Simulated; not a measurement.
**SiOs2C2: from a guess to a relaxed structure**

The task: take a trial cell of SiOs2C2 to zero force and stress.

Computed with an electronic-structure code (DFT PBE, scalar-relativistic, plane waves, PAW, unless a step's input says otherwise).

### 1 The system as given

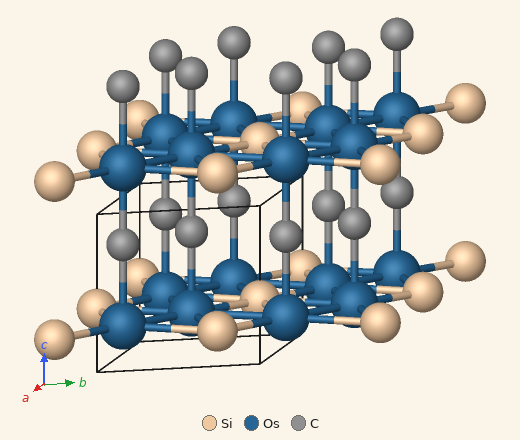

Start, viewed slightly off an axis; silicon light orange, osmium blue, carbon grey. 2×2×2 cells are drawn. Atoms on the faces are drawn again on the opposite ones.

Coordinates:

```xyz
5
Lattice="4.2222 0.0000 0.0000 -2.1111 3.6565 0.0000 0.0000 0.0000 4.0203" Properties=species:S:1:pos:R:3 pbc="T T T"
Si    0.0000    0.0000    1.6132
Os    0.0000    2.4377    1.6338
Os    2.1111    1.2188    1.6338
C     0.0000    2.4377    3.6983
C     2.1111    1.2188    3.6983
```

The cell is invented: random cell by space group and Wyckoff sites (P6mm, No. 183). Lengths come from tabulated atomic sizes and are only a guess.

### 2 The guess as it stands, on a coarse mesh

Contents of input.yaml:

```yaml
crystal:
  lattice:
    - [4.22221013, 0.0, 0.0]
    - [-2.11110506, 3.65654123, 0.0]
    - [0.0, 0.0, 4.02025101]
  atoms:
    - { symbol: Si, position: [0.0, 0.0, 0.40127983] }
    - { symbol: Os, position: [0.33333333, 0.66666667, 0.40639824] }
    - { symbol: Os, position: [0.66666667, 0.33333333, 0.40639824] }
    - { symbol: C, position: [0.33333333, 0.66666667, 0.9199164] }
    - { symbol: C, position: [0.66666667, 0.33333333, 0.9199164] }
basis:
  ecutwfc: 420
kpoints:
  mp_grid: { grid: [6, 6, 4] }
hamiltonian:
  xc: pbe
scf:
  occupations: { method: gaussian, width: 0.1 }
  lower_state_search: "off"
output:
  forces: true
  stress: true
  eigenvalues: true
```

Started as:

```sh
$ dft run input.yaml --threads 1 --pin off --max-ram 2560MiB --backend cpu --events-out ev --progress --plain --runs-dir out
```

The log of the run, shortened:

```text
Warning: RAYON_NUM_THREADS=1 ignored (pool sized by the plan → 1); use --threads N
[...]
Pseudopotentials: kind: paw
Pseudopotential: Si, paw, valence charge 4, recommended cutoff 420 eV (normal), Si.paw
Pseudopotential: Os, paw, valence charge 16, recommended cutoff 420 eV (normal), Os.paw
Pseudopotential: C, paw, valence charge 4, recommended cutoff 420 eV (normal), C.paw
Functional definition: PBE
[...]
Crystal: 5 atoms, lattice volume = 62.067 Å³
Basis set: ecut = 420 eV, 1207 PW (Γ), exchange–correlation on 60×60×54 points (8 copies of the dense FFT grid, shifted against one another)
Bands: 27, of which v1, the nominal top of the filled ones, is band 22 counted from 1 (21 counted from 0)
Symmetry: 12 space group operations
[...]
SCF converged after 8 iterations
Free energy (F): -23898.699396 eV
[...]
E sigma→0 (E₀):  -23898.695784 eV
Entropy (-TS):   -0.007224 eV (-1.445 meV/atom)
Fermi energy:    16.250952 eV
[...]
--- Forces (eV/Å), atoms counted from 1 ---
  atom   1  Si     0.00000000    -0.00000000     0.12921788
  atom   2  Os     0.00000000    -0.00000000     0.09003067
  atom   3  Os    -0.00000000     0.00000000     0.09003067
  atom   4  C      0.00000000     0.00000000    -0.15464258
  atom   5  C      0.00000000    -0.00000000    -0.15464258
[...]
--- Stress (GPa, compression-positive) ---
       54.649381      -0.000000       0.000000
       -0.000000      54.649381      -0.000000
        0.000000      -0.000000     -12.463030
  P = ⅓ Tr σ = 32.2786 GPa (322.786 kbar)
--- Band table (eV; the first three rows and the last of 21) ---
[... band rows left out ...]
[...]
```

Run time: 6.4 s. Hardware: 1 thread of Arm Neoverse N1, shared host; peak memory 0.33 GiB.

The probe gives pressure 32.3 GPa, largest force 0.15 eV/Å, gap on this mesh none (metal). A guess like this is first relaxed loosely on the coarse mesh.

### 3 A loose first relaxation

input.yaml, as its differences from that of step 2:

```diff
@@ -24 +24,6 @@
   eigenvalues: true
+relax:
+  adjacent_minimum: "off"
+  f_tol: 0.04
+  max_steps: 70
+  cell: { stress_tol: 0.4 }
```

Started as:

```sh
$ dft run input.yaml --threads 1 --pin off --max-ram 2560MiB --backend cpu --events-out ev --progress --plain --runs-dir out
```

The log of the run:

```text
Warning: RAYON_NUM_THREADS=1 ignored (pool sized by the plan → 1); use --threads N
Engine: dft, aarch64-unknown-linux-gnu
Pseudopotentials: kind: paw
Pseudopotential: Si, paw, valence charge 4, recommended cutoff 420 eV (normal), Si.paw
Pseudopotential: Os, paw, valence charge 16, recommended cutoff 420 eV (normal), Os.paw
Pseudopotential: C, paw, valence charge 4, recommended cutoff 420 eV (normal), C.paw
Functional definition: PBE
  parameter kappa = 0.804
  parameter beta = 0.06672455060314922
  exchange = pbe_x(kappa = kappa, mu = beta*pi^2/3)
  correlation = pbe_c(beta = beta)
Crystal: 5 atoms, lattice volume = 62.067 Å³
Basis set: ecut = 420 eV, 1207 PW (Γ), exchange–correlation on 60×60×54 points (8 copies of the dense FFT grid, shifted against one another)
Bands: 27, of which v1, the nominal top of the filled ones, is band 22 counted from 1 (21 counted from 0)
Symmetry: 12 space group operations
Space group: P6mm (ITA 183), of the structure as read, at distance tolerance 4.0e-5 Å
k-points: 21 of 144 (time reversal used)
Non-local potential: Si, projectors of the file, l = 0: 2, l = 1: 2, l = 2: 2
Non-local potential: Os, projectors of the file, l = 0: 3, l = 1: 2, l = 2: 2, l = 3: 1
Non-local potential: C, projectors of the file, l = 0: 2, l = 1: 2, l = 2: 1
PAW form: soft (Blöchl's): semilocal exchange-correlation on the pseudo side does not see the compensation charge
PAW one-centre angular grid: Si, 110 points (default); XC on 64 Gauss nodes
PAW one-centre angular grid: Os, 590 points (default); XC on 64 Gauss nodes
PAW one-centre angular grid: C, 110 points (default); XC on 64 Gauss nodes
Initial density: superposition of atomic densities (neutral atoms: chi_scale 0, normalization atom), corrected by the library's trained network
Initial wavefunctions: pseudopotential atomic-orbital guess
Functional: x = pbe(κ = 0.804, μ = 0.2195149727645171), c = pbe(β = 0.06672455060314922)
SCF iter   1: F=—  HF=-23898.735233 eV  |F-HF|=—  |Δ(HF+E_count)|=         —  Δρ=1.24e-2  dr2=1.80e-1  ethr=1.77e-3  ⟨swp⟩=5.6  Hψ=2397  notcnv=0
preconditioner: auto → Kerker (q_TF=auto, 2.576 Å⁻¹)  [metal: Δε(μ)=0.067 eV  Ē_g=7.212 eV  σ=0.100 eV  W_gap=0.36  n_scr=20 (ndim 8)  ℏωp=24.9 eV  f_vac=0.000  D(μ)=1.71/eV (n_scr^D=8)]
SCF iter   2: F=—  HF=-23898.710524 eV  |F-HF|=—  |Δ(HF+E_count)|=   2.47e-2  Δρ=7.40e-3  dr2=6.79e-2  ethr=4.09e-4  ⟨swp⟩=1.1  Hψ=738  notcnv=0
SCF iter   3: F=—  HF=-23898.698694 eV  |F-HF|=—  |Δ(HF+E_count)|=   1.18e-2  Δρ=1.27e-3  dr2=1.42e-3  ethr=1.54e-4  ⟨swp⟩=2.0  Hψ=873  notcnv=0  defer=2
SCF iter   4: F=—  HF=-23898.699250 eV  |F-HF|=—  |Δ(HF+E_count)|=   5.56e-4  Δρ=3.65e-4  dr2=1.59e-4  ethr=3.23e-6  ⟨swp⟩=2.0  Hψ=832  notcnv=0  defer=2
SCF iter   5: F=—  HF=-23898.699331 eV  |F-HF|=—  |Δ(HF+E_count)|=   8.10e-5  Δρ=1.85e-4  dr2=4.19e-5  ethr=3.62e-7  ⟨swp⟩=2.0  Hψ=797  notcnv=0  defer=2
SCF iter   6: F=—  HF=-23898.699396 eV  |F-HF|=—  |Δ(HF+E_count)|=   6.49e-5  Δρ=4.53e-5  dr2=2.42e-6  ethr=9.52e-8  ⟨swp⟩=2.1  Hψ=846  notcnv=0  defer=5
SCF iter   7: F=—  HF=-23898.699396 eV  |F-HF|=—  |Δ(HF+E_count)|=   2.30e-7  Δρ=1.37e-5  dr2=1.41e-7  ethr=5.50e-9  ⟨swp⟩=2.0  Hψ=836  notcnv=0  defer=5
SCF iter   8: F=-23898.699396 eV  HF=-23898.699396 eV  |F-HF|=3.12e-9  |Δ(HF+E_count)|=   5.12e-8  Δρ=2.57e-6  dr2=2.77e-9  ethr=2.27e-10  ⟨swp⟩=6.4  Hψ=2234  notcnv=0
SCF 1 converged in 8 iterations: F = -23898.699396 eV  dr2 = 2.77e-9
relax step   1: F+E_penalty+E_count = -23898.69939639 eV  Δ(F+E_penalty+E_count) = +0.000e0 eV  max|allowed force component| = 1.546e-1 eV/Å  Δτ_max = 0.0000 Å  P = +32.279 GPa  Ω = 62.067 Å³  (8 SCF iters, dr2 threshold 1.00e-7 eV, accepted)
Crystal: 5 atoms, lattice volume = 67.615 Å³
Basis set: ecut = 420 eV, 1339 PW (Γ), exchange–correlation on 60×60×54 points (8 copies of the dense FFT grid, shifted against one another)
Initial density: handed on by an earlier stage of this run
Initial wavefunctions: those handed on with the density
iter 1 solved again at ethr=4.88e-4 eV; its pass at ethr=3.10e-3 eV (dr2=2.15e-1 eV) is discarded
SCF iter   1: F=—  HF=-23900.122382 eV  |F-HF|=—  |Δ(HF+E_count)|=         —  Δρ=1.29e-2  dr2=2.15e-1  ethr=4.88e-4  ⟨swp⟩=1.0  Hψ=3308  notcnv=0
preconditioner: auto → LDOS  [metal: Δε(μ)=0.009 eV  Ē_g=6.755 eV  σ=0.100 eV  W_gap=0.05  n_scr=20 (ndim 8)  ℏωp=23.9 eV  f_vac=0.017  D(μ)=3.89/eV (n_scr^D=28)  β→1.0]
SCF iter   2: F=—  HF=-23900.086851 eV  |F-HF|=—  |Δ(HF+E_count)|=   3.55e-2  Δρ=5.30e-3  dr2=2.29e-2  ethr=4.88e-4  ⟨swp⟩=2.1  Hψ=959  notcnv=0
SCF iter   3: F=—  HF=-23900.082002 eV  |F-HF|=—  |Δ(HF+E_count)|=   4.85e-3  Δρ=1.10e-3  dr2=1.04e-3  ethr=5.20e-5  ⟨swp⟩=2.7  Hψ=1123  notcnv=0
SCF iter   4: F=—  HF=-23900.082000 eV  |F-HF|=—  |Δ(HF+E_count)|=   2.32e-6  Δρ=4.52e-4  dr2=2.63e-4  ethr=2.36e-6  ⟨swp⟩=2.0  Hψ=942  notcnv=0
SCF iter   5: F=—  HF=-23900.081952 eV  |F-HF|=—  |Δ(HF+E_count)|=   4.74e-5  Δρ=8.31e-5  dr2=5.72e-6  ethr=5.97e-7  ⟨swp⟩=2.0  Hψ=940  notcnv=0
SCF iter   6: F=—  HF=-23900.081961 eV  |F-HF|=—  |Δ(HF+E_count)|=   8.14e-6  Δρ=2.50e-5  dr2=6.01e-7  ethr=1.14e-9  ⟨swp⟩=7.4  Hψ=2533  notcnv=0
SCF iter   7: F=-23900.081961 eV  HF=-23900.081961 eV  |F-HF|=8.92e-8  |Δ(HF+E_count)|=   7.19e-7  Δρ=1.18e-5  dr2=1.37e-7  ethr=1.14e-9  ⟨swp⟩=5.3  Hψ=2199  notcnv=0
SCF 2 converged in 7 iterations: F = -23900.081961 eV  dr2 = 1.37e-7
relax step   2: F+E_penalty+E_count = -23900.08196117 eV  Δ(F+E_penalty+E_count) = -1.383e0 eV  max|allowed force component| = 1.906e-1 eV/Å  Δτ_max = 0.0092 Å  P = +7.797 GPa  Ω = 67.615 Å³  energy of the carried Pulay correction = -6.733e-3 eV  (7 SCF iters, dr2 threshold 5.00e-7 eV, accepted)
Crystal: 5 atoms, lattice volume = 68.483 Å³
Basis set: ecut = 420 eV, 1351 PW (Γ), exchange–correlation on 60×60×54 points (8 copies of the dense FFT grid, shifted against one another)
iter 1 solved again at ethr=7.56e-4 eV; its pass at ethr=3.10e-3 eV (dr2=3.33e-1 eV) is discarded
SCF iter   1: F=—  HF=-23900.390800 eV  |F-HF|=—  |Δ(HF+E_count)|=         —  Δρ=1.69e-2  dr2=3.33e-1  ethr=7.56e-4  ⟨swp⟩=1.0  Hψ=3283  notcnv=0
preconditioner: auto → Kerker (q_TF=auto, 2.534 Å⁻¹)  [metal: Δε(μ)=0.063 eV  Ē_g=6.836 eV  σ=0.100 eV  W_gap=0.34  n_scr=20 (ndim 8)  ℏωp=23.7 eV  f_vac=0.000  D(μ)=4.42/eV (n_scr^D=46)]
SCF iter   2: F=—  HF=-23900.355789 eV  |F-HF|=—  |Δ(HF+E_count)|=   3.50e-2  Δρ=8.93e-3  dr2=1.02e-1  ethr=7.56e-4  ⟨swp⟩=1.0  Hψ=567  notcnv=0
SCF iter   3: F=—  HF=-23900.337799 eV  |F-HF|=—  |Δ(HF+E_count)|=   1.80e-2  Δρ=1.57e-3  dr2=4.07e-3  ethr=2.31e-4  ⟨swp⟩=1.8  Hψ=639  notcnv=0
SCF iter   4: F=—  HF=-23900.337159 eV  |F-HF|=—  |Δ(HF+E_count)|=   6.40e-4  Δρ=5.56e-4  dr2=2.58e-4  ethr=9.24e-6  ⟨swp⟩=2.0  Hψ=846  notcnv=0
SCF iter   5: F=—  HF=-23900.337118 eV  |F-HF|=—  |Δ(HF+E_count)|=   4.08e-5  Δρ=1.71e-4  dr2=4.21e-5  ethr=5.87e-7  ⟨swp⟩=2.0  Hψ=801  notcnv=0
SCF iter   6: F=—  HF=-23900.337134 eV  |F-HF|=—  |Δ(HF+E_count)|=   1.59e-5  Δρ=4.29e-5  dr2=1.13e-6  ethr=9.57e-8  ⟨swp⟩=2.0  Hψ=814  notcnv=0
SCF iter   7: F=-23900.337135 eV  HF=-23900.337135 eV  |F-HF|=9.35e-10  |Δ(HF+E_count)|=   1.22e-6  Δρ=8.35e-6  dr2=7.72e-8  ethr=1.14e-9  ⟨swp⟩=6.1  Hψ=2276  notcnv=0
SCF 3 converged in 7 iterations: F = -23900.337135 eV  dr2 = 7.72e-8
relax step   3: F+E_penalty+E_count = -23900.33713480 eV  Δ(F+E_penalty+E_count) = -2.552e-1 eV  max|allowed force component| = 6.897e-2 eV/Å  Δτ_max = 0.0341 Å  P = +10.576 GPa  Ω = 68.483 Å³  energy of the carried Pulay correction = -7.734e-3 eV  (7 SCF iters, dr2 threshold 5.00e-7 eV, accepted)
[... from here on, the SCF cycles and remarks between the steps are left out ...]
relax step   4: F+E_penalty+E_count = -23900.44649659 eV  Δ(F+E_penalty+E_count) = -1.094e-1 eV  max|allowed force component| = 1.225e-1 eV/Å  Δτ_max = 0.0098 Å  P = +1.212 GPa  Ω = 70.679 Å³  energy of the carried Pulay correction = -1.021e-2 eV  (6 SCF iters, dr2 threshold 5.00e-7 eV, accepted)
relax step   5: F+E_penalty+E_count = -23900.44931585 eV  Δ(F+E_penalty+E_count) = -2.819e-3 eV  max|allowed force component| = 1.181e-1 eV/Å  Δτ_max = 0.0024 Å  P = +0.125 GPa  Ω = 71.115 Å³  energy of the carried Pulay correction = -1.069e-2 eV  (6 SCF iters, dr2 threshold 5.00e-7 eV, accepted)
relax step   6: F+E_penalty+E_count = -23900.45182400 eV  Δ(F+E_penalty+E_count) = -2.508e-3 eV  max|allowed force component| = 2.726e-2 eV/Å  Δτ_max = 0.0159 Å  P = +0.089 GPa  Ω = 71.245 Å³  energy of the carried Pulay correction = -1.084e-2 eV  (6 SCF iters, dr2 threshold 5.00e-7 eV, accepted)
relax step   7: F+E_penalty+E_count = -23900.45224504 eV  Δ(F+E_penalty+E_count) = -4.210e-4 eV  max|allowed force component| = 1.239e-2 eV/Å  Δτ_max = 0.0067 Å  P = -0.052 GPa  Ω = 71.305 Å³  energy of the carried Pulay correction = -1.090e-2 eV  (6 SCF iters, dr2 threshold 5.00e-7 eV, accepted)
relax step   8: F+E_penalty+E_count = -23900.45226755 eV  Δ(F+E_penalty+E_count) = -2.252e-5 eV  max|allowed force component| = 1.159e-3 eV/Å  Δτ_max = 0.0019 Å  P = -0.001 GPa  Ω = 71.302 Å³  energy of the carried Pulay correction = -1.090e-2 eV  (6 SCF iters, accepted)
relax step   9: F+E_penalty+E_count = -23900.47697694 eV  Δ(F+E_penalty+E_count) = -2.471e-2 eV  max|allowed force component| = 3.496e-3 eV/Å  Δτ_max = 0.0000 Å  P = +0.425 GPa  Ω = 71.302 Å³  stress off target by 5.95e-1 GPa  SCF on the basis re-selected at this cell (its energy is not comparable with the rows above)  (6 SCF iters)
relax step  10: F+E_penalty+E_count = -23900.47713522 eV  Δ(F+E_penalty+E_count) = -1.583e-4 eV  max|allowed force component| = 1.388e-3 eV/Å  Δτ_max = 0.0006 Å  P = -0.002 GPa  Ω = 71.497 Å³  energy of the carried Pulay correction = -1.999e-4 eV  (6 SCF iters, dr2 threshold 5.00e-7 eV, accepted)
iter 1 solved again at ethr=1.03e-7 eV; its pass at ethr=3.10e-3 eV (dr2=4.55e-5 eV) is discarded
SCF iter   1: F=—  HF=-23900.477297 eV  |F-HF|=—  |Δ(HF+E_count)|=         —  Δρ=3.63e-5  dr2=2.86e-8  ethr=1.03e-7  ⟨swp⟩=3.8  Hψ=3879  notcnv=0
preconditioner: auto → Kerker (q_TF=auto, 2.516 Å⁻¹)  [metal: Δε(μ)=0.040 eV  Ē_g=6.603 eV  σ=0.100 eV  W_gap=0.22  n_scr=20 (ndim 8)  ℏωp=23.2 eV  f_vac=0.003  D(μ)=2.77/eV (n_scr^D=20)]
SCF iter   2: F=—  HF=-23900.477271 eV  |F-HF|=—  |Δ(HF+E_count)|=   2.54e-5  Δρ=1.85e-5  dr2=7.90e-9  ethr=6.50e-11  ⟨swp⟩=2.9  Hψ=1197  notcnv=0
iter 3 did not close the SCF: its close was put off for the readings that it lacked (scf_convergence_deferred on its scf_iter line)
SCF iter   3: F=-23900.477273 eV  HF=-23900.477273 eV  |F-HF|=2.27e-8  |Δ(HF+E_count)|=   1.87e-6  Δρ=2.22e-6  dr2=8.74e-10  ethr=1.80e-11  ⟨swp⟩=2.1  Hψ=850  notcnv=0
iter 4 did not close the SCF: its close was put off for the readings that it lacked (scf_convergence_deferred on its scf_iter line)
SCF iter   4: F=-23900.477273 eV  HF=-23900.477273 eV  |F-HF|=7.28e-12  |Δ(HF+E_count)|=   2.29e-8  Δρ=5.69e-7  dr2=3.23e-10  ethr=1.99e-12  ⟨swp⟩=1.3  Hψ=573  notcnv=0
iter 5 did not close the SCF: its close was put off for the readings that it lacked (scf_convergence_deferred on its scf_iter line)
SCF iter   5: F=-23900.477273 eV  HF=-23900.477273 eV  |F-HF|=6.55e-11  |Δ(HF+E_count)|=  4.73e-11  Δρ=1.75e-7  dr2=3.14e-11  ethr=1.00e-12  ⟨swp⟩=2.0  Hψ=679  notcnv=0
SCF iter   6: F=-23900.477273 eV  HF=-23900.477273 eV  |F-HF|=3.64e-12  |Δ(HF+E_count)|=  6.91e-11  Δρ=4.97e-8  dr2=9.17e-13  ethr=1.00e-12  ⟨swp⟩=2.0  Hψ=1425  notcnv=0
SCF 11 converged in 6 iterations: F = -23900.477273 eV  dr2 = 9.17e-13
relax step  11: F+E_penalty+E_count = -23900.47727310 eV  Δ(F+E_penalty+E_count) = -1.379e-4 eV  max|allowed force component| = 1.368e-3 eV/Å  Δτ_max = 0.0000 Å  P = -0.003 GPa  Ω = 71.497 Å³  stress off target by 1.20e-2 GPa  SCF on the basis re-selected at this cell (its energy is not comparable with the rows above)  (6 SCF iters)
basis re-selected at this cell: Δ(F+E_penalty+E_count) = -1.379e-4 eV, ΔP = -0.001 GPa vs the last step (what re-selecting the basis moved, of the pressure what is left beyond the Pulay correction that the steps carried, after the strain that the cell walked since its last selection, with what the two solves' SCF thresholds leave and, on support functions, any second-order correction that the steps lacked; it is no measure of the basis error at this ecutwfc). This SCF's stress stands 1.20e-2 GPa from its target on what of the cell is left free (relax.cell.stress_tol is 4.00e-1 GPa) and its largest allowed force component is 1.37e-3 eV/Å (relax.f_tol is 4.00e-2 eV/Å): within both
SCF converged after 6 iterations
Free energy (F): -23900.477273 eV
Harris-Foulkes:  -23900.477273 eV  (|F-HF|=3.64e-12)
Internal energy: -23900.463412 eV  (E = F + TS)
E sigma→0 (E₀):  -23900.470343 eV
Entropy (-TS):   -0.013861 eV (-2.772 meV/atom)
Fermi energy:    13.556992 eV
--- Per-component energies (eV) ---
  E_band       = -440.796640
  E_kinetic    = 1325.335822
  E_local      = -3545.077996  (includes V_loc(G=0)·N_el)
  E_nonlocal   = 78.259896
  E_hartree    = 1429.917465
  E_xc         = -679.472526
  E_vxc        = -726.838293  (∫ρ·V_xc dr)
  E_paw        = -18732.658995  (= ΣΔE_a)
  E_vpaw       = -432.310870  (= ΣTr[D̂ρ^β])
  E_aug_tail   = -0.000133  (compensation charges beyond the density's cutoff)
  E_ewald      = -3776.766945
  E_smearing   = -0.013861  (= −TS)
  E_closure    = 0.000000  (closes the sum)
  Σ components = -23900.477273   (vs F -23900.477273, Δ=0.00e0)
--- Forces (eV/Å), atoms counted from 1 ---
  atom   1  Si     0.00000000     0.00000000     0.00128637
  atom   2  Os    -0.00000000    -0.00000000     0.00072494
  atom   3  Os     0.00000000     0.00000000     0.00072494
  atom   4  C     -0.00000000    -0.00000000    -0.00136786
  atom   5  C      0.00000000     0.00000000    -0.00136786
  max |Σ_I F_I| component: 5.21e-7 eV/Å
--- Stress (GPa, compression-positive) ---
       -0.010449       0.000000      -0.000000
        0.000000      -0.010449      -0.000000
       -0.000000      -0.000000       0.012048
  P = ⅓ Tr σ = -0.0030 GPa (-0.030 kbar)
--- Band table (eV; the first three rows and the last of 21) ---
  k-point 0: bands = ["-72.8803", "-72.8166", "-32.5521", "-32.5521", "-32.4273", "-32.3233", "-32.1019", "-32.1019", "0.3268", "3.2914", "4.0946", "8.3518", "8.3518", "9.8484", "9.8484", "10.5602", "10.5602", "11.0627", "12.1562", "12.1562", "12.4423", "12.4423", "12.7485", "13.7158", "14.6987", "14.6987", "15.7405"]
  k-point 1: bands = ["-72.8803", "-72.8167", "-32.5514", "-32.5514", "-32.4297", "-32.3242", "-32.1013", "-32.1013", "1.1009", "4.0766", "4.1221", "8.5026", "8.5026", "8.5644", "8.5644", "8.5956", "10.6058", "10.8668", "10.8668", "11.1824", "11.1824", "12.7766", "14.0799", "14.0799", "14.5042", "16.5002", "16.5002"]
  k-point 2: bands = ["-72.8804", "-72.8168", "-32.5507", "-32.5507", "-32.4320", "-32.3251", "-32.1008", "-32.1008", "2.7260", "3.3801", "5.9444", "6.6054", "7.4948", "7.9210", "7.9210", "8.7192", "8.7192", "10.3681", "10.3681", "10.9132", "10.9132", "12.7611", "13.6288", "16.4087", "16.4087", "18.0319", "18.0319"]
  k-point 20: bands = ["-72.8486", "-72.8486", "-32.6055", "-32.3786", "-32.3786", "-32.3279", "-32.3279", "-32.0441", "3.9770", "3.9770", "4.9900", "6.6434", "6.7686", "6.7686", "8.4661", "8.4661", "9.6217", "9.6217", "10.3771", "10.7199", "10.7199", "11.6567", "13.5434", "14.8698", "16.0774", "17.3234", "17.3234"]
--- Relaxed structure (9 steps of the walk, 9 accepted, 2 SCFs on fresh bases) ---
  F+E_penalty+E_count = -23900.47727310 eV   max|allowed force component| = 1.368e-3 eV/Å   (the final SCF, on the basis selected at the relaxed cell)
  cell:  # Å, volume = 71.4967 Å³
    - [4.601822834332062, -3.146294972010724e-9, -2.199282650162539e-33]
    - [-2.30091141444126, 3.9852954798200213, 2.9820428784072798e-33]
    - [-2.094085329873528e-33, 2.0696407540384283e-33, 3.898481281734023]
  atoms:
    - { symbol: Si, position: [-3.5884369031039128e-34, -8.016936454228005e-34, 0.41666811115416913] }
    - { symbol: Os, position: [0.3333333333333333, 0.6666666666666666, 0.3991218646426279] }
    - { symbol: Os, position: [0.6666666666666667, 0.33333333333333326, 0.3991218646426279] }
    - { symbol: C, position: [0.3333333333333333, 0.6666666666666666, 0.9194986347802878] }
    - { symbol: C, position: [0.6666666666666667, 0.33333333333333326, 0.9194986347802878] }
```

Wall time 81 s (1 thread of Arm Neoverse N1, shared host); peak memory 0.36 GiB.

Step by step:

| step | energy from step 1 (eV/cell) | largest force component (eV/Å) | pressure (GPa) | volume (Å³) |
| --- | --- | --- | --- | --- |
| 1 | 0.0000 | 0.1546 | 32.28 | 62.07 |
| 2 | -1.3826 | 0.1906 | 7.80 | 67.62 |
| 3 | -1.6377 | 0.0690 | 10.58 | 68.48 |
| 4 | -1.7471 | 0.1225 | 1.21 | 70.68 |
| 5 | -1.7499 | 0.1181 | 0.12 | 71.12 |
| 6 | -1.7524 | 0.0273 | 0.09 | 71.24 |
| 7 | -1.7528 | 0.0124 | -0.05 | 71.30 |
| 8 | -1.7529 | 0.0012 | 0.00 | 71.30 |
| 9 | -1.7776 | 0.0035 | 0.43 | 71.30 |
| 10 | -1.7777 | 0.0014 | 0.00 | 71.50 |
| 11 | -1.7779 | 0.0014 | 0.00 | 71.50 |

Step 1 is the start. Steps 9, 11 each repeat the geometry before them on a plane-wave basis chosen anew, so the energy can jump there without any move.

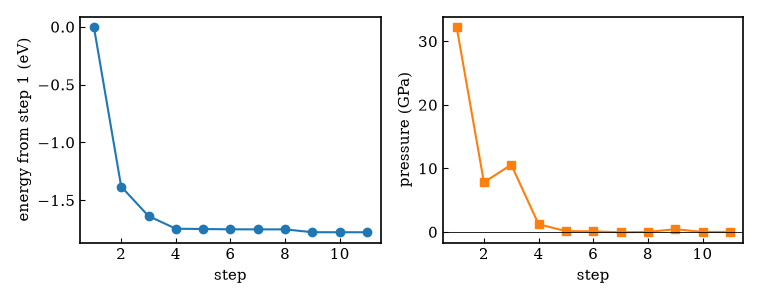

Energy and pressure along the relaxation.

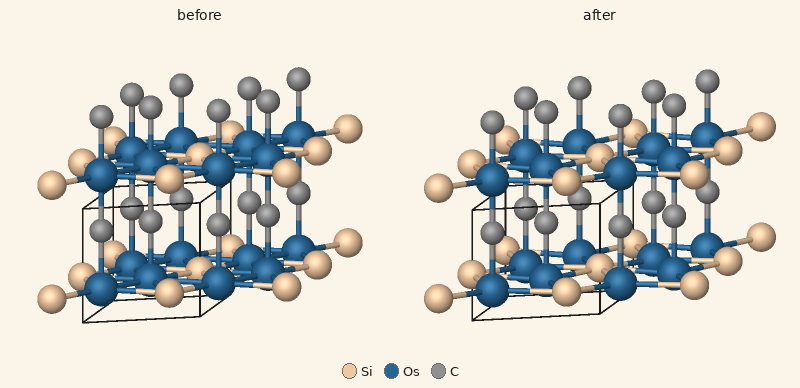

The structure before (left) and after (right) the relaxation, drawn at the same scale.

|  | before | after | change |
| --- | --- | --- | --- |
| a (Å) | 4.222 | 4.602 | +9.0 % |
| b (Å) | 4.222 | 4.602 | +9.0 % |
| c (Å) | 4.020 | 3.898 | -3.0 % |
| volume (Å³/atom) | 12.41 | 14.30 | +15.2 % |
| shortest distance (Å) | 1.956 | 1.870 | -4.4 % |
| space group (0.01 Å) | P6mm | P6mm | same |

The run keeps the 12 symmetry operations of the start, so it could not have lowered the symmetry.

(Continued in part 2 of 3.)
